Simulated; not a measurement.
C₂H₄BFSi

Input file:

```
crystal:
  periodic: [false, false, false]
  atoms:
    - {symbol: F, position_ang: [2.114190, 1.761738, -1.149905]}
    - {symbol: C, position_ang: [1.463682, 0.752872, -0.626320]}
    - {symbol: C, position_ang: [1.689600, -0.487542, -0.204813]}
    - {symbol: B, position_ang: [0.294682, 0.044224, -0.108592]}
    - {symbol: Si, position_ang: [-1.608899, -0.179343, 0.420344]}
    - {symbol: H, position_ang: [2.449562, -1.245514, -0.081754]}
    - {symbol: H, position_ang: [-2.516451, 0.608512, -0.455368]}
    - {symbol: H, position_ang: [-2.024649, -1.606497, 0.370351]}
    - {symbol: H, position_ang: [-1.773216, 0.305351, 1.818860]}
basis:
  gaussian: {orbitals: def2-TZVPP}
hamiltonian: {xc: pbe0, dispersion: d4}
output: {orbitals: {seedname: orbitals}}
```

Launched as:

```sh
dft run in.yaml --threads 2 --pin off --events-out ev --progress --plain --max-ram 4352MiB
```

Geometry: PBE0-D4/def2-TZVP.

Computed with an electronic-structure code, RKS PBE0-D4/def2-TZVPP.

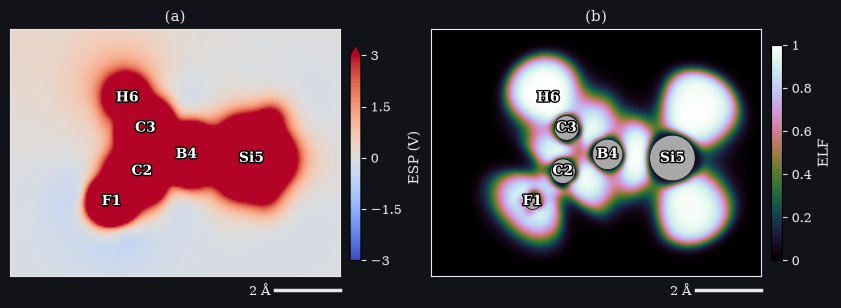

Figure 1. (a) molecular electrostatic potential; (b) ELF on the plane of atoms C2, C3 and B4. Grey discs cover the atomic cores in the ELF map.

Q: What do the fields say about this system?

A: The plane passes through F, C, B, Si and H nuclei. C–F (1.31 Å): the ELF peaks at about 0.85 between the atoms; a shared but strongly polarised pair. C–C (1.33 Å): the ELF peaks at about 0.90 between the atoms (a short, multiple covalent bond). C–B (1.46 Å): the ELF peaks at about 0.80 between the atoms, as expected for a covalent bond. Si–B (1.99 Å): the ELF peaks at about 1 between the atoms (localised, covalent bonding). C–H (1.08 Å): the ELF climbs to about 1 towards the hydrogen, as it does in any bond to H; a covalent bond by its length. The ELF also peaks beside F1, away from the bonds: lone-pair regions. In this plane, outside the dense part of the molecule, the potential is most negative (−0.5 V) near F1.

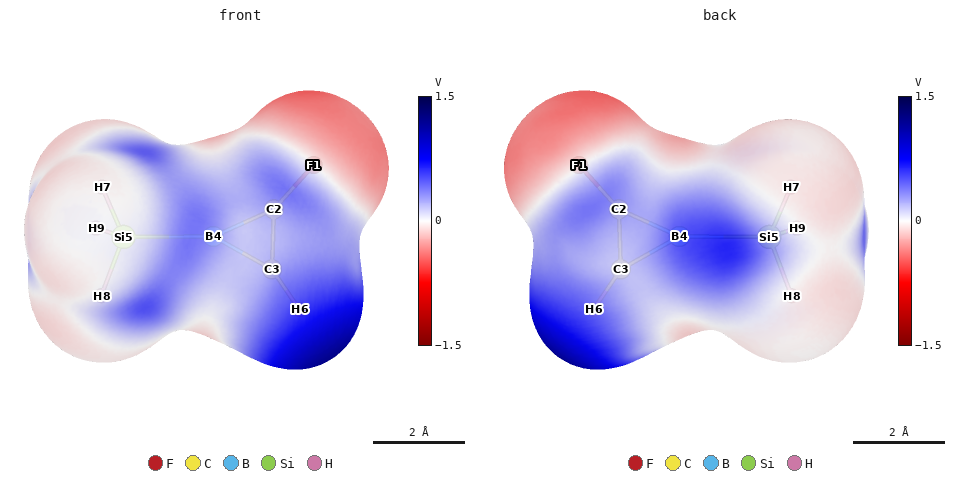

Figure 2. The electrostatic potential painted on the density surface at 0.001 e/bohr³, seen from the front and from behind; the colour scale runs from red (negative) to blue (positive).

Q: Which sites attract a positive test charge, and which a negative one?

A: A positive charge is drawn to the negative regions and a negative charge to the positive ones. The most negative region (about −0.4 V) lies over F1, the most positive (about +1.2 V) over H6.

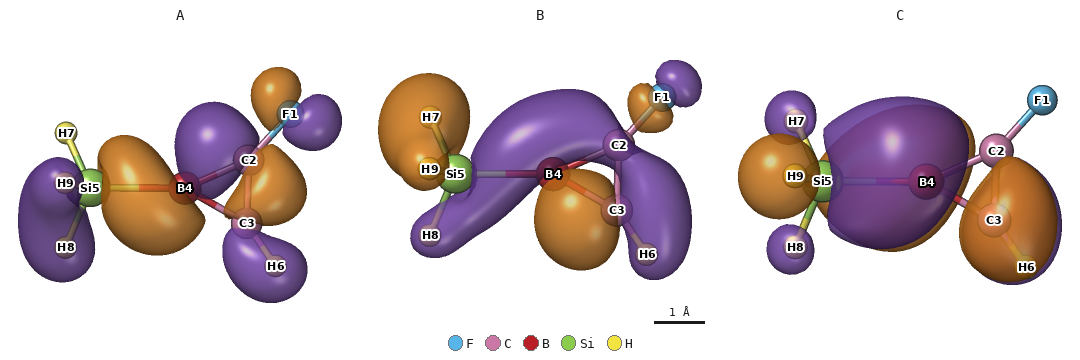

Figure 3. Three frontier orbitals at ±0.08 Å⁻³ᐟ² (orange and purple are the two phases), in no order.

Q: Which picture is the HOMO−1, the HOMO and the LUMO?

A: B is the HOMO−1 (−8.76 eV). By Hirshfeld shares it lies mainly on C3 (about 30 %), B4 (about 25 %), Si5 (about 15 %), C2 (about 10 %) and H7 (about 10 %). A is the HOMO (−8.37 eV). Its weight (Hirshfeld) is mainly on C2 (about 25 %), B4 (about 25 %), Si5 (about 20 %), F1 (about 10 %) and C3 (about 10 %). C is the LUMO (−0.83 eV). By Hirshfeld shares it lies mainly on B4 (about 35 %), Si5 (about 25 %), C3 (about 20 %) and C2 (about 5 %).

Q: What is the HOMO–LUMO gap?

A: 7.54 eV between the orbital energies.

Time and hardware: a run of the PBE0-D4/def2-TZVPP single point behind this (9 atoms in its input) took 3.8 s of wall time on 2 threads of Arm Neoverse V1. The host was shared, so the time is rough. The program was a development build.
